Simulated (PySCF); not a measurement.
Run report: C$_{10}$H$_{14}$Cl$_{2}$SSi, NMR shielding calculation

The run: NMR shielding calculation of C$_{10}$H$_{14}$Cl$_{2}$SSi, SMILES CCCCS[Si](Cl)(Cl)c1ccccc1. Method and program: GIAO PBE0/pcSseg-1 NMR shielding, non-relativistic, gas phase (PySCF 2.14.0).

The geometry comes from this level: PBE0-D3(BJ)/def2-SVP. Figures and captions count atoms from 1; the log counts them from 0 in places.

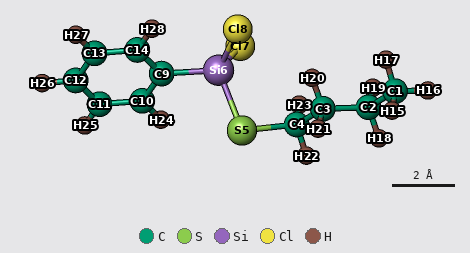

Figure 1. The structure as given in the input (ball-and-stick view, seen at a tilt; atoms are numbered from 1 in the order of the input). Bond lengths as drawn: Cl–Si 2.07 Å, C–C 1.39 to 1.52 Å, C–H 1.09 to 1.10 Å, C–S 1.83 Å, C–Si 1.85 Å and S–Si 2.11 Å.

## Input
```
{"job": {"kind": "nmr", "xc": "PBE0", "basis": "pcSseg-1"}, "charge": 0, "multiplicity": 1}
C      5.093842     1.020446     0.035042
C      4.184342    -0.197663     0.062180
C      2.779299     0.121793     0.557937
C      1.879470    -1.100554     0.566881
S      0.212521    -0.797510     1.269441
Si    -0.846339     0.025698    -0.364555
Cl    -0.482737    -1.111509    -2.057106
Cl    -0.251529     1.947609    -0.860728
C     -2.647849     0.022811     0.073352
C     -3.243370    -1.180800     0.484485
C     -4.593207    -1.219145     0.822393
C     -5.362539    -0.057286     0.753731
C     -4.781165     1.142878     0.347942
C     -3.430119     1.183637     0.009646
H      5.197074     1.463545     1.038472
H      6.102860     0.764491    -0.321607
H      4.692939     1.802127    -0.629711
H      4.628953    -0.979304     0.703603
H      4.122278    -0.637918    -0.948687
H      2.330080     0.904708    -0.075327
H      2.826282     0.544813     1.575888
H      2.297861    -1.893673     1.206000
H      1.758376    -1.527124    -0.440932
H     -2.645329    -2.094519     0.545461
H     -5.047798    -2.159713     1.142179
H     -6.422071    -0.088337     1.019447
H     -5.382557     2.053422     0.294797
H     -2.976561     2.126046    -0.307212
```

The first line tells a small driver script what to run in PySCF; the rest is the geometry in Å.

Run as:
```bash
OMP_NUM_THREADS=2 python <driver script> task.json out
```

## Log
```
coarse grid: 26040 points
cycle   1  E = -1996.4149905206  dE =  1.801e+00  |g| = 5.520e-01  |ddm| = 5.087e+00
cycle   2  E = -1996.3880330432  dE =  2.696e-02  |g| = 6.612e-01  |ddm| = 1.387e+00
cycle   3  E = -1996.4986563431  dE = -1.106e-01  |g| = 8.426e-02  |ddm| = 8.018e-01
cycle   4  E = -1996.4998910588  dE = -1.235e-03  |g| = 5.545e-02  |ddm| = 1.742e-01
cycle   5  E = -1996.5007011091  dE = -8.101e-04  |g| = 1.536e-02  |ddm| = 6.948e-02
cycle   6  E = -1996.5007612243  dE = -6.012e-05  |g| = 3.341e-03  |ddm| = 1.769e-02
cycle   7  E = -1996.5007636727  dE = -2.448e-06  |g| = 1.349e-03  |ddm| = 4.247e-03
final grid: 234456 points
cycle   8  E = -1996.5844240209  dE = -5.835e-05  |g| = 1.139e-02  |ddm| = 5.415e-02
cycle   9  E = -1996.5844094325  dE =  1.459e-05  |g| = 1.342e-02  |ddm| = 2.512e-02
cycle  10  E = -1996.5844562210  dE = -4.679e-05  |g| = 1.108e-03  |ddm| = 1.443e-02
cycle  11  E = -1996.5844564601  dE = -2.391e-07  |g| = 5.370e-04  |ddm| = 1.995e-03
cycle  12  E = -1996.5844565358  dE = -7.564e-08  |g| = 1.295e-04  |ddm| = 6.701e-04
cycle  13  E = -1996.5844565398  dE = -3.998e-09  |g| = 4.562e-05  |ddm| = 1.654e-04
cycle  14  E = -1996.5844565403  dE = -5.248e-10  |g| = 8.967e-06  |ddm| = 5.255e-05
```

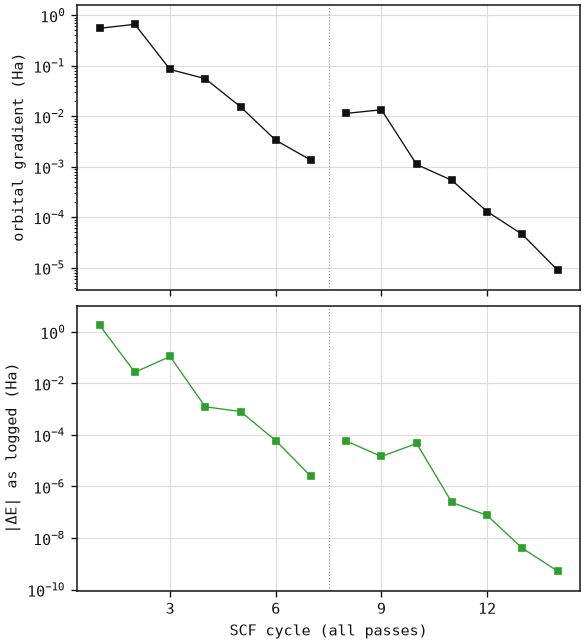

Figure 2. Convergence of the self-consistent field: orbital gradient and size of the energy change against the SCF cycle. The dotted line marks the change from a coarse to the final integration grid. The first 7 cycles use a coarse grid, the final grid takes over at cycle 8, and the field converges after 14 cycles in all.

```
converged SCF energy = -1996.5844565403

GIAO shielding tensors (ppm)
atom      isotropic    diamagn.    paramagn.     s11        s22        s33       span
  0 C      168.190     241.342     -73.152    156.499    161.828    186.243     29.744
  1 C      158.110     246.366     -88.256    145.897    155.362    173.069     27.172
  2 C      145.656     252.193    -106.537    120.380    140.457    176.129     55.749
  3 C      149.746     255.792    -106.046    124.212    150.520    174.505     50.293
  4 S      543.811    1063.074    -519.262    458.786    546.411    626.237    167.451
  5 Si     314.594     881.742    -567.148    265.264    337.072    341.445     76.180
  6 Cl     825.978    1151.551    -325.572    661.943    836.093    979.899    317.957
  7 Cl     828.851    1152.580    -323.729    684.057    849.726    952.770    268.713
  8 C       48.220     264.694    -216.474    -38.082      5.533    177.209    215.291
  9 C       43.642     251.231    -207.589    -71.959     26.730    176.156    248.115
 10 C       50.665     252.553    -201.889    -61.370     37.372    175.991    237.362
 11 C       46.184     253.993    -207.808    -65.415     28.226    175.743    241.158
 12 C       51.115     252.606    -201.491    -59.779     37.251    175.873    235.652
 13 C       43.974     250.176    -206.202    -71.334     26.063    177.193    248.527
 14 H       30.301      26.069       4.231     26.107     28.441     36.353     10.246
 15 H       30.027      22.664       7.363     25.181     26.945     37.956     12.775
 16 H       30.246      27.686       2.560     25.501     29.593     35.646     10.145
 17 H       30.138      29.079       1.059     24.726     30.211     35.478     10.752
 18 H       30.051      30.732      -0.681     24.972     30.975     34.206      9.233
 19 H       29.410      35.664      -6.254     22.018     30.305     35.905     13.887
 20 H       29.863      34.749      -4.886     25.203     31.075     33.311      8.108
 21 H       28.803      34.523      -5.719     21.751     28.909     35.750     13.999
 22 H       28.353      35.599      -7.246     22.695     31.053     31.311      8.616
 23 H       23.405      33.138      -9.733     18.509     20.827     30.880     12.372
 24 H       23.715      27.898      -4.184     19.858     24.020     27.267      7.409
 25 H       23.664      24.788      -1.124     20.139     24.620     26.232      6.092
 26 H       23.734      27.330      -3.596     19.850     24.197     27.155      7.306
 27 H       23.304      32.602      -9.298     17.558     21.267     31.086     13.528
```

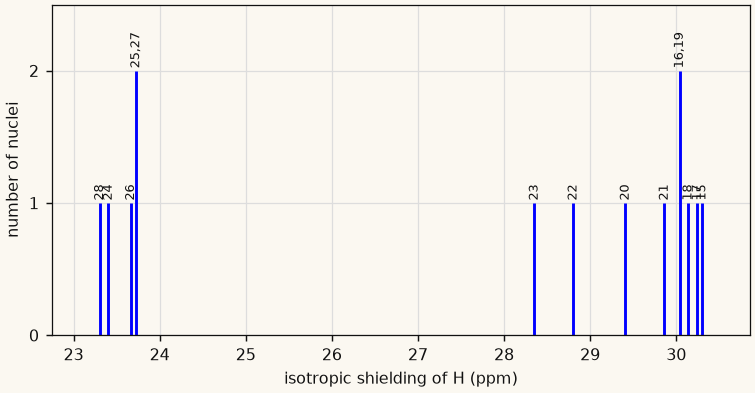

Figure 3. Isotropic shieldings of the hydrogen nuclei in this fixed geometry, labelled by atom number; shielding grows to the right, so chemical shift grows to the left. The least shielded is H28 (23.3 ppm), the most shielded H15 (30.3 ppm).

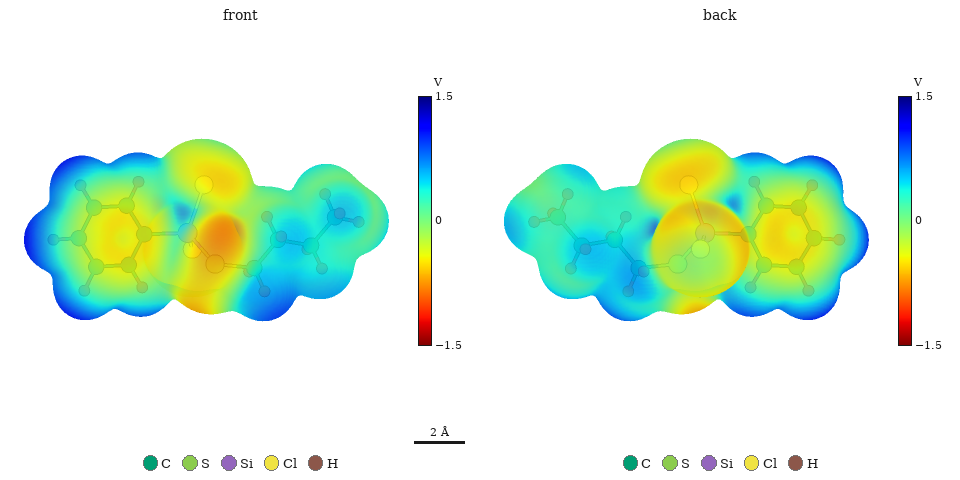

Figure 4. The molecular electrostatic potential painted on the density surface at 0.002 e/bohr³, seen face on and from behind; red is negative and blue positive. A positive charge is drawn to the negative regions and a negative charge to the positive ones. Its dipole moment is 1.17 D.

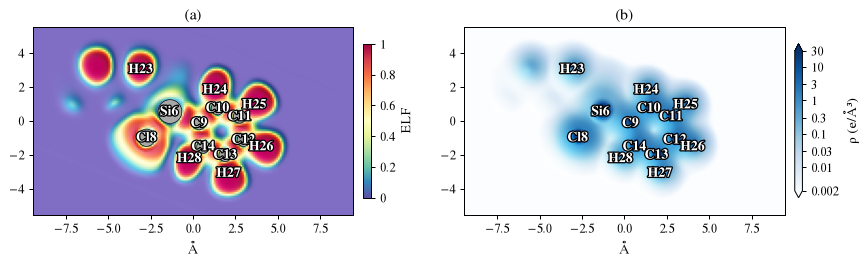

Figure 5. (a) ELF; (b) total electron density on the plane of atoms C13, C12 and H26. Grey discs, where drawn, cover atomic cores. Atoms in the plane: Si, Cl, C and H. C–Si (1.85 Å): ρ at the midpoint is about 1 e/Å³; the ELF peaks at about 0.95 between the atoms, as expected for localised, shared-pair bonding.

## Key numbers

- outcome: converged
- total energy: −1996.584457 hartree
- HOMO: −7.38 eV
- LUMO: −1.24 eV
- dipole moment: 1.17 D
- isotropic shielding, C: 43.6 to 168.2 ppm
- isotropic shielding, S: 543.8 ppm
- isotropic shielding, Si: 314.6 ppm
- isotropic shielding, Cl: 826.0 to 828.9 ppm
- isotropic shielding, H: 23.3 to 30.3 ppm
- hardware: 2 CPU threads, shared host
- wall time: 1.7 min (CPU time 3.8 min)
- peak memory: 2.6 GiB

Hardware used: 2 threads of Intel Xeon Platinum 8488C. The machine was shared with other jobs.
